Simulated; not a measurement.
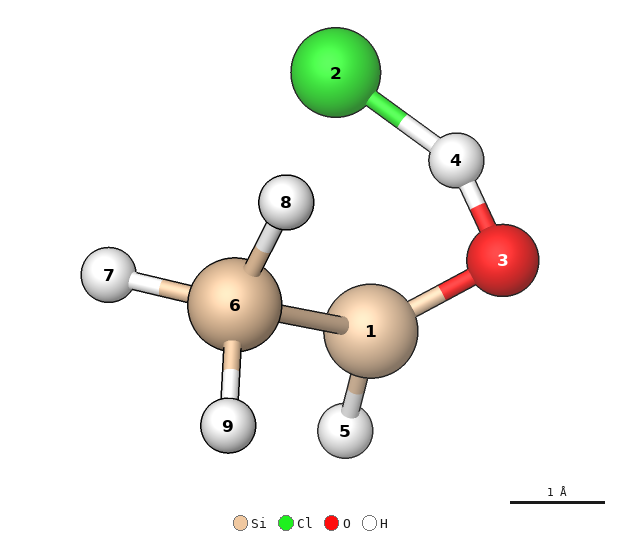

Simulated data, not a measurement (program: the program).

Geometry: start.

What are the angles O3–Si1–H5, O3–Si1–Si6, H5–Si1–Si6, Si1–O3–H4, Cl2–H4–O3, Si1–Si6–H7, Si1–Si6–H8, Si1–Si6–H9?

```json
{"angle": "O3–Si1–H5", "degrees": "116.9"}
{"angle": "O3–Si1–Si6", "degrees": "122.5"}
{"angle": "H5–Si1–Si6", "degrees": "119.9"}
{"angle": "Si1–O3–H4", "degrees": "93.6"}
{"angle": "Cl2–H4–O3", "degrees": "151.0"}
{"angle": "Si1–Si6–H7", "degrees": "107.0"}
{"angle": "Si1–Si6–H8", "degrees": "107.5"}
{"angle": "Si1–Si6–H9", "degrees": "108.7"}
```

Run time: the PBE0-D4/def2-SVP run behind this (9 atoms in its input) took 1.7 min on 4 threads of Intel Xeon at 2.5 GHz. The host was shared, and the program was a development build.
